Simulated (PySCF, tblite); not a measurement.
# C3H3Cl: deprotonation, part 2 of 3

tblite 0.8.0 and PySCF 2.14.0. Atoms count from 0.

## Step 10: Harmonic vibrations (C₃H₂Cl−, [CH-]=C=CCl): PBE0-D3(BJ)/ma-def2-SVP

The job: settings as JSON, then the geometry in Å.

```
{"job": {"xc": "PBE0", "basis": "ma-def2-SVP", "d3": "d3bj", "grid": 2, "kind": "hessian"}, "charge": -1, "multiplicity": 1}
C      1.827562    -0.139054    -0.105605
C      0.541326    -0.126384    -0.069750
C     -0.784988    -0.103259     0.097466
Cl    -1.732940     1.424961    -0.022797
H      2.351925    -0.307271    -1.058459
H     -1.434289    -0.939230     0.356255
```

What it wrote:

```text
coarse grid: 6128 points
cycle   1  E = -575.0103069617  dE =  3.231e-01  |g| = 4.020e-01  |ddm| = 3.401e+00
cycle   2  E = -574.9654110971  dE =  4.490e-02  |g| = 5.613e-01  |ddm| = 2.610e+00
cycle   3  E = -575.0645809037  dE = -9.917e-02  |g| = 1.349e-01  |ddm| = 2.129e+00
cycle   4  E = -575.0695455901  dE = -4.965e-03  |g| = 4.577e-02  |ddm| = 2.357e-01
cycle   5  E = -575.0700543731  dE = -5.088e-04  |g| = 1.796e-02  |ddm| = 9.356e-02
cycle   6  E = -575.0701384651  dE = -8.409e-05  |g| = 3.319e-03  |ddm| = 3.469e-02
cycle   7  E = -575.0701411050  dE = -2.640e-06  |g| = 1.056e-03  |ddm| = 8.087e-03
final grid: 56120 points
cycle   8  E = -575.1343497408  dE = -6.395e-06  |g| = 4.587e-03  |ddm| = 4.467e-02
cycle   9  E = -575.1343466857  dE =  3.055e-06  |g| = 5.664e-03  |ddm| = 2.088e-02
cycle  10  E = -575.1343560547  dE = -9.369e-06  |g| = 8.476e-04  |ddm| = 1.089e-02
cycle  11  E = -575.1343562367  dE = -1.819e-07  |g| = 2.556e-04  |ddm| = 1.812e-03
cycle  12  E = -575.1343562557  dE = -1.897e-08  |g| = 4.280e-05  |ddm| = 4.990e-04
cycle  13  E = -575.1343562562  dE = -4.949e-10  |g| = 1.423e-05  |ddm| = 1.838e-04
cycle  14  E = -575.1343562562  dE = -5.025e-11  |g| = 5.795e-06  |ddm| = 6.163e-05
converged SCF energy = -575.1343562562

mode    cm-1
  1     190.4
  2     319.7
  3     469.8
  4     474.0
  5     697.2
  6     729.9
  7     784.7
  8    1147.7
  9    1258.8
 10    1941.7
 11    3130.9
 12    3241.4
ZPE 86.049  H(298)-E 100.681  G(298)-E 14.220 kJ/mol  S 289.99 J/(mol K)
```

It took 43 s on 1 thread of Arm Neoverse V1, shared host; peak memory 1.2 GiB.

Zero-point energy 86.05 kJ/mol (xTB gave 82.61).

## Step 11: Single point (C3H2Cl−, [CH-]=C=CCl): wB97X-D3(BJ)/ma-def2-TZVP

Geometry: PBE0-D3(BJ)/ma-def2-SVP.

The job: settings as JSON, then the geometry in Å.

```
{"job": {"kind": "sp", "xc": "wB97X", "basis": "ma-def2-TZVP", "d3": "d3bj", "grid": 2}, "charge": -1, "multiplicity": 1}
C      1.827562    -0.139054    -0.105605
C      0.541326    -0.126384    -0.069750
C     -0.784988    -0.103259     0.097466
Cl    -1.732940     1.424961    -0.022797
H      2.351925    -0.307271    -1.058459
H     -1.434289    -0.939230     0.356255
```

What it wrote:

```text
coarse grid: 6128 points
cycle   1  E = -575.7125091980  dE =  3.806e-01  |g| = 3.903e-01  |ddm| = 2.105e+00
cycle   2  E = -575.7337594772  dE = -2.125e-02  |g| = 3.644e-01  |ddm| = 1.622e+00
cycle   3  E = -575.7659774792  dE = -3.222e-02  |g| = 6.908e-02  |ddm| = 5.087e-01
cycle   4  E = -575.7672900086  dE = -1.313e-03  |g| = 3.255e-02  |ddm| = 1.451e-01
cycle   5  E = -575.7676411357  dE = -3.511e-04  |g| = 9.287e-03  |ddm| = 1.048e-01
cycle   6  E = -575.7676826684  dE = -4.153e-05  |g| = 3.886e-03  |ddm| = 6.014e-02
cycle   7  E = -575.7676919408  dE = -9.272e-06  |g| = 1.058e-03  |ddm| = 4.492e-02
final grid: 56120 points
cycle   8  E = -575.7562738335  dE = -2.359e-05  |g| = 4.522e-03  |ddm| = 7.228e-02
cycle   9  E = -575.7562755478  dE = -1.714e-06  |g| = 2.209e-03  |ddm| = 1.809e-02
cycle  10  E = -575.7562761767  dE = -6.290e-07  |g| = 3.138e-04  |ddm| = 6.928e-03
cycle  11  E = -575.7562762565  dE = -7.976e-08  |g| = 1.752e-04  |ddm| = 5.739e-03
cycle  12  E = -575.7562762889  dE = -3.241e-08  |g| = 6.629e-05  |ddm| = 4.365e-03
cycle  13  E = -575.7562762969  dE = -7.963e-09  |g| = 2.353e-05  |ddm| = 2.632e-03
converged SCF energy = -575.7562762969
```

Run time: 4.1 s. Hardware: 1 thread of Arm Neoverse V1, shared host; peak memory 0.57 GiB.

## Step 12: Single point (C₃H₃Cl): wB97X-D3(BJ)/ma-def2-TZVP in diethylether

Geometry: PBE0-D3(BJ)/ma-def2-SVP.

The job: settings as JSON, then the geometry in Å.

```
{"job": {"kind": "sp", "xc": "wB97X", "basis": "ma-def2-TZVP", "d3": "d3bj", "grid": 2, "solvent": "diethylether"}, "charge": 0, "multiplicity": 1}
C      1.615489    -0.263570    -0.504533
C      0.507402    -0.126304    -0.036541
C     -0.815506     0.028582     0.529305
Cl    -1.712064     1.415968    -0.183329
H      2.598729    -0.382912    -0.922215
H     -0.762867     0.209107     1.612028
H     -1.427292    -0.867039     0.352495
```

What it wrote:

```text
final grid: 61488 points
cycle   1  E = -576.3669148576  dE = -4.018e-04  |g| = 9.959e-03  |ddm| = 2.030e-01
cycle   2  E = -576.3669505429  dE = -3.569e-05  |g| = 5.589e-03  |ddm| = 4.951e-02
cycle   3  E = -576.3669581744  dE = -7.631e-06  |g| = 1.628e-03  |ddm| = 1.280e-02
cycle   4  E = -576.3669594527  dE = -1.278e-06  |g| = 8.508e-04  |ddm| = 7.639e-03
cycle   5  E = -576.3669596746  dE = -2.219e-07  |g| = 2.948e-04  |ddm| = 2.277e-03
cycle   6  E = -576.3669597026  dE = -2.798e-08  |g| = 7.387e-05  |ddm| = 4.279e-04
cycle   7  E = -576.3669597063  dE = -3.675e-09  |g| = 2.421e-05  |ddm| = 2.538e-04
converged SCF energy = -576.3669597063
```

It took 4.3 s on 1 thread of Arm Neoverse V1, shared host; peak memory 0.62 GiB.

## Step 13: Single point (C3H2Cl−, [CH-]=C=CCl): wB97X-D3(BJ)/ma-def2-TZVP in diethylether

Geometry: PBE0-D3(BJ)/ma-def2-SVP.

The job: settings as JSON, then the geometry in Å.

```
{"job": {"kind": "sp", "xc": "wB97X", "basis": "ma-def2-TZVP", "d3": "d3bj", "grid": 2, "solvent": "diethylether"}, "charge": -1, "multiplicity": 1}
C      1.827562    -0.139054    -0.105605
C      0.541326    -0.126384    -0.069750
C     -0.784988    -0.103259     0.097466
Cl    -1.732940     1.424961    -0.022797
H      2.351925    -0.307271    -1.058459
H     -1.434289    -0.939230     0.356255
```

What it wrote:

```text
final grid: 56120 points
cycle   1  E = -575.8252607675  dE = -1.154e-03  |g| = 2.181e-02  |ddm| = 6.965e-01
cycle   2  E = -575.8254035468  dE = -1.428e-04  |g| = 1.350e-02  |ddm| = 2.169e-01
cycle   3  E = -575.8254582953  dE = -5.475e-05  |g| = 3.479e-03  |ddm| = 4.896e-02
cycle   4  E = -575.8254653240  dE = -7.029e-06  |g| = 1.864e-03  |ddm| = 5.598e-02
cycle   5  E = -575.8254671800  dE = -1.856e-06  |g| = 5.783e-04  |ddm| = 2.424e-02
cycle   6  E = -575.8254674015  dE = -2.215e-07  |g| = 2.206e-04  |ddm| = 5.763e-03
cycle   7  E = -575.8254674672  dE = -6.569e-08  |g| = 7.443e-05  |ddm| = 3.255e-03
cycle   8  E = -575.8254674739  dE = -6.729e-09  |g| = 3.562e-05  |ddm| = 8.603e-04
converged SCF energy = -575.8254674739
```

Run time: 4 s. Hardware: 1 thread of Arm Neoverse V1, shared host; peak memory 0.6 GiB.

## Step 14: Geometry optimisation with GFN2-xTB

This step treats C3H2Cl−, `[C-]#CCCl`.

The job: settings as JSON, then the geometry in Å.

```
{"job": {"kind": "relax", "xc": "GFN2-xTB", "basis": "xTB"}, "charge": -1, "multiplicity": 1}
C      1.631700    -0.269700    -0.509800
C      0.496700    -0.117600    -0.059600
C     -0.798100     0.021000     0.532500
Cl    -1.714600     1.430600    -0.203900
H     -0.766100     0.205300     1.623400
H     -1.438300    -0.868800     0.343700
```

What it wrote:

```text
step      E/eV     max force
  0    -327.80247    1.230
  1    -327.84122    0.922
  2    -327.93305    0.459
  3    -327.95356    0.239
  4    -327.95751    0.265
  5    -327.95988    0.364
  6    -327.96228    0.125
  7    -327.96403    0.156
  8    -327.96485    0.097
  9    -327.96554    0.103
 10    -327.96659    0.156
 11    -327.96783    0.176
 12    -327.96920    0.116
 13    -327.97011    0.092
 14    -327.97063    0.066
 15    -327.97098    0.063
 16    -327.97122    0.055
 17    -327.97139    0.029
 18    -327.97145    0.016
 19    -327.97147    0.012
 20    -327.97148    0.012
 21    -327.97149    0.009
```

Relaxation path:

| step | energy from step 0 (eV) | largest force (eV/Å) |
| --- | --- | --- |
| 0 | 0.0000 | 1.2303 |
| 1 | -0.0387 | 0.9224 |
| 2 | -0.1306 | 0.4588 |
| 3 | -0.1511 | 0.2388 |
| 4 | -0.1550 | 0.2645 |
| 5 | -0.1574 | 0.3639 |
| 6 | -0.1598 | 0.1253 |
| 7 | -0.1616 | 0.1563 |
| 8 | -0.1624 | 0.0967 |
| 9 | -0.1631 | 0.1034 |
| 10 | -0.1641 | 0.1557 |
| 11 | -0.1654 | 0.1762 |
| 12 | -0.1667 | 0.1160 |
| 13 | -0.1676 | 0.0919 |
| 14 | -0.1682 | 0.0662 |
| 15 | -0.1685 | 0.0629 |
| 16 | -0.1687 | 0.0554 |
| 17 | -0.1689 | 0.0292 |
| 18 | -0.1690 | 0.0164 |
| 19 | -0.1690 | 0.0116 |
| 20 | -0.1690 | 0.0116 |
| 21 | -0.1690 | 0.0090 |

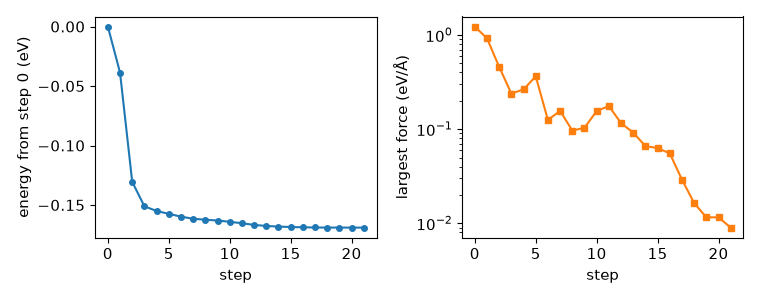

Energy and force, step by step.

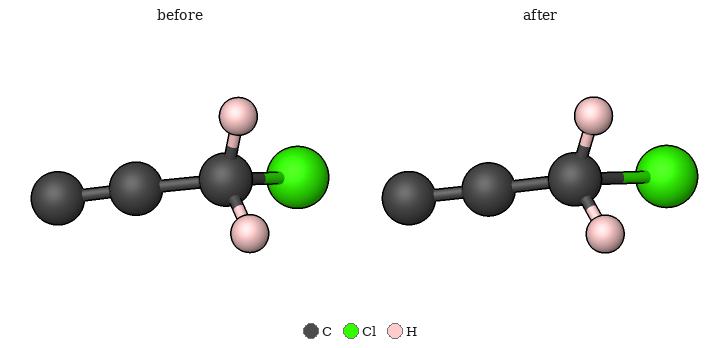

The geometry before (left) and after (right).

Distances of close pairs at the start and the end, largest changes first:

| bond | before (Å) | after (Å) | change (Å) |
| --- | --- | --- | --- |
| C2–Cl3 | 1.836 | 2.098 | +0.263 |
| C1–C2 | 1.430 | 1.390 | -0.040 |
| C2–H5 | 1.112 | 1.091 | -0.022 |
| C2–H4 | 1.107 | 1.091 | -0.016 |
| C0–C1 | 1.230 | 1.244 | +0.013 |

The next job starts from the end point, and lists it.

## Step 15: Vibrational analysis with GFN2-xTB

The job: settings as JSON, then the geometry in Å.

```
{"job": {"kind": "ir", "xc": "GFN2-xTB", "basis": "xTB"}, "charge": -1, "multiplicity": 1}
C      1.686388    -0.337816    -0.486664
C      0.539270    -0.140090    -0.048318
C     -0.716330    -0.054948     0.542071
Cl    -1.901768     1.521222    -0.174808
H     -0.760051     0.252004     1.587658
H     -1.436102    -0.839647     0.306336
```

What it wrote:

```text
mode    cm-1     km/mol
  1     142.5      6.72
  2     271.6    179.73
  3     323.1      0.15
  4     469.8    118.34
  5     825.0      0.03
  6    1034.0      0.04
  7    1041.0    214.60
  8    1090.3     24.31
  9    1426.6     19.10
 10    2012.4    117.28
 11    2906.6     57.04
 12    2921.9     53.60
ZPE 86.518  H(298)-E 101.479  G(298)-E 13.436 kJ/mol  S 295.30 J/(mol K)
```

Which atoms move in the most intense modes:

| cm⁻¹ | km/mol | atoms |
| --- | --- | --- |
| 272 | 179.7 | C2 36 %, Cl3 33 %, C1 23 % |
| 470 | 118.3 | C1 48 %, C2 38 % |
| 1041 | 214.6 | C2 41 %, C0 18 %, H4 16 %, H5 16 % |
| 1090 | 24.3 | H4 36 %, H5 36 %, C2 13 % |
| 1427 | 19.1 | H5 42 %, H4 42 %, C2 16 % |
| 2012 | 117.3 | C1 59 %, C0 39 % |
| 2907 | 57.0 | H5 46 %, H4 45 % |
| 2922 | 53.6 | H4 49 %, H5 48 % |

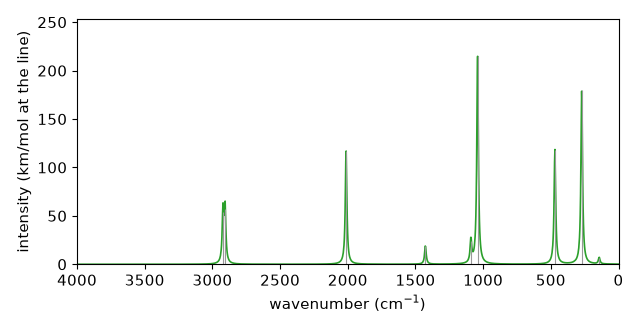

The infrared spectrum from these modes, unscaled. Lines are broadened to a width of 14 cm⁻¹ (Lorentzian).

## Step 16: Optimising the geometry at PBE0-D3(BJ)/ma-def2-SVP

This step treats C3H2Cl−, `[C-]#CCCl`.

The job, as its differences from that of step 15:

```diff
@@ -1,2 +1,2 @@
-{"job": {"kind": "ir", "xc": "GFN2-xTB", "basis": "xTB"}, "charge": -1, "multiplicity": 1}
+{"job": {"xc": "PBE0", "basis": "ma-def2-SVP", "d3": "d3bj", "grid": 1, "kind": "geom"}, "charge": -1, "multiplicity": 1}
 C      1.686388    -0.337816    -0.486664
```

What it wrote:

```text
step   0  E = -575.13290350  max force = 0.021230
step   1  E = -575.13340095  max force = 0.018952
step   2  E = -575.13483287  max force = 0.004692
step   3  E = -575.13500114  max force = 0.001283
step   4  E = -575.13501249  max force = 0.000552
step   5  E = -575.13501693  max force = 0.000177
optimisation converged
```

It took 11 s on 1 thread of Arm Neoverse V1, shared host.

Step by step:

| step | energy from step 0 (eV) | largest force component (eV/Å) |
| --- | --- | --- |
| 0 | 0.0000 | 1.0917 |
| 1 | -0.0135 | 0.9746 |
| 2 | -0.0525 | 0.2413 |
| 3 | -0.0571 | 0.0660 |
| 4 | -0.0574 | 0.0284 |
| 5 | -0.0575 | 0.0091 |

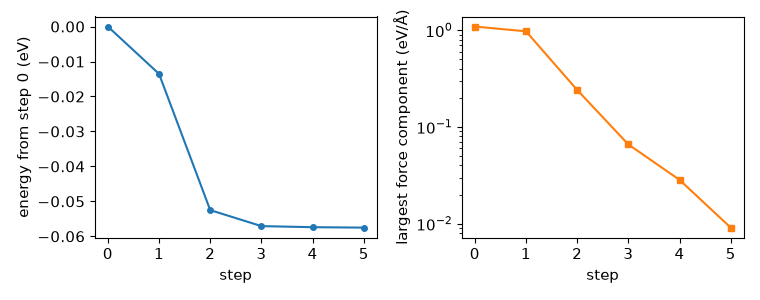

Energy and force, step by step.

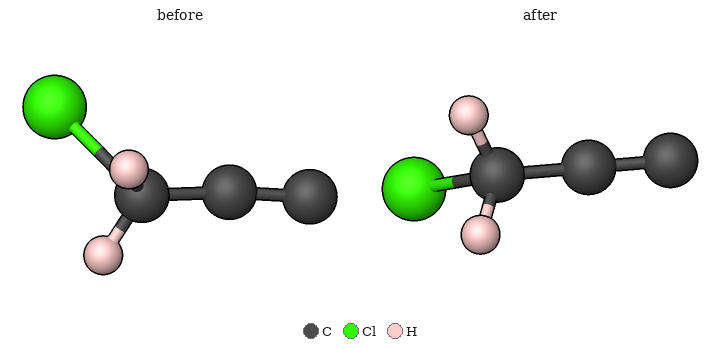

Before and after, at one scale.

Distances of close pairs at the start and the end, largest changes first:

| bond | before (Å) | after (Å) | change (Å) |
| --- | --- | --- | --- |
| C2–Cl3 | 2.098 | 1.939 | -0.159 |
| C1–C2 | 1.390 | 1.419 | +0.029 |
| C0–C1 | 1.244 | 1.254 | +0.010 |
| C2–H4 | 1.091 | 1.100 | +0.009 |
| C2–H5 | 1.091 | 1.100 | +0.009 |

The final coordinates are the input of the step that follows.

| at the end point | value |
| --- | --- |
| point group (found at 0.08 Å tolerance) | Cs |
| rotational constants (GHz, main isotopes) | 26.810, 2.913, 2.673 |

## Step 17: Harmonic vibrations (C3H2Cl−, [C-]#CCCl): PBE0-D3(BJ)/ma-def2-SVP

The job: settings as JSON, then the geometry in Å.

```
{"job": {"xc": "PBE0", "basis": "ma-def2-SVP", "d3": "d3bj", "grid": 2, "kind": "hessian"}, "charge": -1, "multiplicity": 1}
C      1.782398    -0.001050    -0.307178
C      0.582416     0.037043     0.053501
C     -0.746743     0.073395     0.548679
Cl    -2.140298     0.180106    -0.795839
H     -0.994496     0.962856     1.146640
H     -1.068351    -0.833587     1.081452
```

What it wrote:

```text
coarse grid: 6128 points
cycle   1  E = -574.9888074000  dE =  2.099e-01  |g| = 4.750e-01  |ddm| = 3.069e+00
cycle   2  E = -574.8111331735  dE =  1.777e-01  |g| = 8.700e-01  |ddm| = 9.033e+00
cycle   3  E = -575.0625164246  dE = -2.514e-01  |g| = 1.742e-01  |ddm| = 8.457e+00
cycle   4  E = -575.0704505917  dE = -7.934e-03  |g| = 5.906e-02  |ddm| = 2.507e-01
cycle   5  E = -575.0711378342  dE = -6.872e-04  |g| = 2.699e-02  |ddm| = 1.058e-01
cycle   6  E = -575.0713295896  dE = -1.918e-04  |g| = 3.108e-03  |ddm| = 3.771e-02
cycle   7  E = -575.0713319280  dE = -2.338e-06  |g| = 1.174e-03  |ddm| = 5.290e-03
final grid: 56120 points
cycle   8  E = -575.1350160075  dE = -8.940e-06  |g| = 3.489e-03  |ddm| = 3.865e-02
cycle   9  E = -575.1350144335  dE =  1.574e-06  |g| = 4.330e-03  |ddm| = 1.705e-02
cycle  10  E = -575.1350190442  dE = -4.611e-06  |g| = 1.530e-03  |ddm| = 6.664e-03
cycle  11  E = -575.1350196887  dE = -6.445e-07  |g| = 1.624e-04  |ddm| = 2.845e-03
cycle  12  E = -575.1350196966  dE = -7.882e-09  |g| = 4.436e-05  |ddm| = 5.261e-04
cycle  13  E = -575.1350196972  dE = -6.395e-10  |g| = 1.101e-05  |ddm| = 8.689e-05
cycle  14  E = -575.1350196972  dE = -3.649e-11  |g| = 1.372e-06  |ddm| = 3.997e-05
converged SCF energy = -575.1350196972

mode    cm-1
  1     167.1
  2     292.9
  3     318.0
  4     549.6
  5     890.6
  6    1020.5
  7    1120.0
  8    1202.6
  9    1441.4
 10    2097.3
 11    3072.2
 12    3134.7
ZPE 91.555  H(298)-E 106.112  G(298)-E 19.060 kJ/mol  S 291.97 J/(mol K)
```

It took 42 s on 1 thread of Arm Neoverse V1, shared host; peak memory 1.2 GiB.

Zero-point energy 91.56 kJ/mol (xTB gave 86.52).

## Step 18: Single point (C₃H₂Cl−, [C-]#CCCl): wB97X-D3(BJ)/ma-def2-TZVP

Geometry: PBE0-D3(BJ)/ma-def2-SVP.

The job: settings as JSON, then the geometry in Å.

```
{"job": {"kind": "sp", "xc": "wB97X", "basis": "ma-def2-TZVP", "d3": "d3bj", "grid": 2}, "charge": -1, "multiplicity": 1}
C      1.782398    -0.001050    -0.307178
C      0.582416     0.037043     0.053501
C     -0.746743     0.073395     0.548679
Cl    -2.140298     0.180106    -0.795839
H     -0.994496     0.962856     1.146640
H     -1.068351    -0.833587     1.081452
```

What it wrote:

```text
coarse grid: 6128 points
cycle   1  E = -575.6767234500  dE =  2.562e-01  |g| = 5.383e-01  |ddm| = 1.942e+00
cycle   2  E = -575.6824062124  dE = -5.683e-03  |g| = 5.928e-01  |ddm| = 2.430e+00
cycle   3  E = -575.7698172837  dE = -8.741e-02  |g| = 8.667e-02  |ddm| = 9.218e-01
cycle   4  E = -575.7715644026  dE = -1.747e-03  |g| = 4.061e-02  |ddm| = 2.141e-01
cycle   5  E = -575.7720065996  dE = -4.422e-04  |g| = 7.945e-03  |ddm| = 1.704e-01
cycle   6  E = -575.7720382907  dE = -3.169e-05  |g| = 3.493e-03  |ddm| = 5.487e-02
cycle   7  E = -575.7720441445  dE = -5.854e-06  |g| = 7.036e-04  |ddm| = 1.991e-02
final grid: 56120 points
cycle   8  E = -575.7600831117  dE = -2.424e-05  |g| = 4.614e-03  |ddm| = 7.776e-02
cycle   9  E = -575.7600846570  dE = -1.545e-06  |g| = 2.293e-03  |ddm| = 1.022e-02
cycle  10  E = -575.7600852824  dE = -6.253e-07  |g| = 2.740e-04  |ddm| = 3.093e-03
cycle  11  E = -575.7600853125  dE = -3.015e-08  |g| = 1.357e-04  |ddm| = 9.007e-04
cycle  12  E = -575.7600853206  dE = -8.128e-09  |g| = 6.775e-05  |ddm| = 4.840e-04
converged SCF energy = -575.7600853206
```

Wall time 4 s (1 thread of Arm Neoverse V1, shared host); peak memory 0.57 GiB.

## Step 19: Single point (C3H2Cl−, [C-]#CCCl): wB97X-D3(BJ)/ma-def2-TZVP in diethylether

Geometry: PBE0-D3(BJ)/ma-def2-SVP.

The job: settings as JSON, then the geometry in Å.

```
{"job": {"kind": "sp", "xc": "wB97X", "basis": "ma-def2-TZVP", "d3": "d3bj", "grid": 2, "solvent": "diethylether"}, "charge": -1, "multiplicity": 1}
C      1.782398    -0.001050    -0.307178
C      0.582416     0.037043     0.053501
C     -0.746743     0.073395     0.548679
Cl    -2.140298     0.180106    -0.795839
H     -0.994496     0.962856     1.146640
H     -1.068351    -0.833587     1.081452
```

What it wrote:

```text
final grid: 56120 points
cycle   1  E = -575.8345362990  dE = -2.079e-03  |g| = 4.191e-02  |ddm| = 8.869e-01
cycle   2  E = -575.8346666620  dE = -1.304e-04  |g| = 4.131e-02  |ddm| = 2.402e-01
cycle   3  E = -575.8351101911  dE = -4.435e-04  |g| = 8.131e-03  |ddm| = 4.694e-02
cycle   4  E = -575.8351379899  dE = -2.780e-05  |g| = 2.937e-03  |ddm| = 5.664e-02
cycle   5  E = -575.8351453947  dE = -7.405e-06  |g| = 7.136e-04  |ddm| = 4.511e-02
cycle   6  E = -575.8351459107  dE = -5.160e-07  |g| = 3.307e-04  |ddm| = 8.093e-03
cycle   7  E = -575.8351460515  dE = -1.408e-07  |g| = 9.095e-05  |ddm| = 3.822e-03
cycle   8  E = -575.8351460634  dE = -1.191e-08  |g| = 3.725e-05  |ddm| = 6.661e-04
cycle   9  E = -575.8351460653  dE = -1.873e-09  |g| = 1.510e-05  |ddm| = 5.163e-04
converged SCF energy = -575.8351460653
```

It took 4.4 s on 1 thread of Arm Neoverse V1, shared host; peak memory 0.59 GiB.

## Step 20: Deprotonation: wB97X-D3(BJ)/ma-def2-TZVP

This step combines the energies above: geometries from PBE0-D3(BJ)/ma-def2-SVP, zero-point and thermal terms from PBE0-D3(BJ)/ma-def2-SVP.

The job: settings as JSON, then the geometry in Å.

```
{"job": {"kind": "ac", "geom": {"xc": "PBE0", "basis": "ma-def2-SVP", "d3": "d3bj", "grid": 1}, "hess": 1, "level": {"xc": "wB97X", "basis": "ma-def2-TZVP", "d3": "d3bj", "solvents": ["diethylether"]}}, "charge": 0, "multiplicity": 1}
C      1.615489    -0.263570    -0.504533
C      0.507402    -0.126304    -0.036541
C     -0.815506     0.028582     0.529305
Cl    -1.712064     1.415968    -0.183329
H      2.598729    -0.382912    -0.922215
H     -0.762867     0.209107     1.612028
H     -1.427292    -0.867039     0.352495
```

Output (the driver's rows laid out field by field):

```text
deprotonation site by site, wB97X-D3(BJ)/ma-def2-TZVP // PBE0-D3(BJ)/ma-def2-SVP

row 1
  formula                 C3H2Cl
  charge                  -1
  multiplicity            1
  smiles                  [CH-]=C=CCl
  kept                    yes
  pieces                  1
  point_group             C1
  atom                    2
  element                 C
  electronic              1590.27
  enthalpy                1557.57
  free_energy             1524.9
  solution                diethylether 1356.32
  share_gas               0.1109
  share_solution          diethylether 0.000249

row 2
  formula                 C3H2Cl
  charge                  -1
  multiplicity            1
  smiles                  [C-]#CCCl
  kept                    yes
  pieces                  1
  point_group             Cs
  atom                    0
  element                 C
  electronic              1580.26
  enthalpy                1553.0
  free_energy             1519.74
  solution                diethylether 1335.75
  share_gas               0.8891
  share_solution          diethylether 0.9998
```

It took 3.4 min on 1 thread of Arm Neoverse V1, shared host; peak memory 0.59 GiB.

Energy needed to remove a proton (kJ/mol, gas phase, 298 K for the thermal columns):

| site | product | electronic | enthalpy | free energy |
| --- | --- | --- | --- | --- |
| C2 | [CH-]=C=CCl | 1590.3 | 1557.6 | 1524.9 |
| C0 | [C-]#CCCl | 1580.3 | 1553.0 | 1519.7 |

Free energies in a continuum (kJ/mol, same sign; the bare proton is left unsolvated, so these are no solution acidities or basicities): diethylether: C2 1356.3, C0 1335.8.

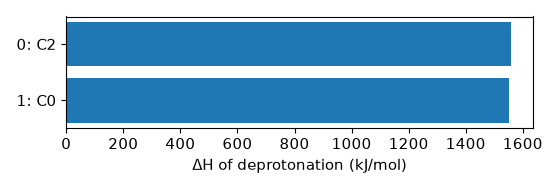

Energy needed to remove a proton, as enthalpies.

(Continued in part 3 of 3.)
